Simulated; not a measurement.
C wire along [100], 25 atoms a period, H-terminated: electronic bands.

Level of theory: DFT PBE, plane waves, PAW; relaxation at a fixed period; PAW set soft_1. Run with stretch 1.06, cutoff 420 eV, 1×1×16 k-mesh, Fermi-Dirac occupations, smearing width 0.05 eV, PAW set soft 1. Values taken over the cell's volume include its vacuum. The program's warnings: stress SCF threshold loose.

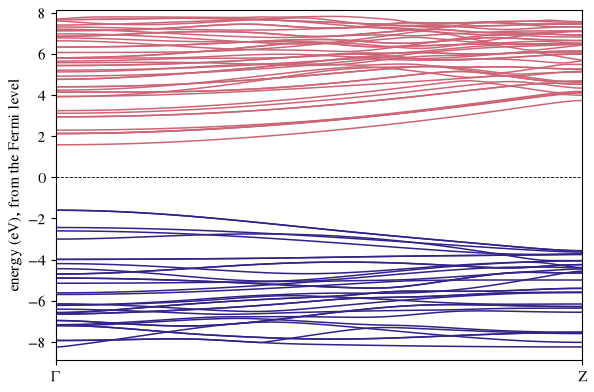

Electronic bands along the path; lines of filled and empty bands in two colours.

Q: What are the main numbers here, and why do they look so?

The 120 valence electrons fill 60 bands exactly, which allows a gap. The path shows a direct gap of 3.18 eV (valence top at Γ, conduction bottom at Γ).

Electronic bands along the path, in eV, zero at the Fermi level; v1 is the highest filled band, c1 the lowest empty one:

| point | v4 | v3 | v2 | v1 | c1 | c2 | c3 | c4 |
| --- | --- | --- | --- | --- | --- | --- | --- | --- |
| Γ | -2.61 | -2.44 | -1.60 | -1.60 | 1.58 | 2.12 | 2.13 | 2.13 |
| Z | -3.72 | -3.63 | -3.57 | -3.57 | 3.73 | 3.98 | 4.10 | 4.10 |

Measured cost: 6.1 min on 4 threads of Arm Neoverse V1, shared host (relaxation of atoms and bands, PBE, H4C5, 45 atoms, k-mesh 1×1×16, cutoff 420 eV).

[Hosts, paths, dates, database ids (printed as entryN), source tags and the programs' standing remarks are cut or masked in the printed files.]
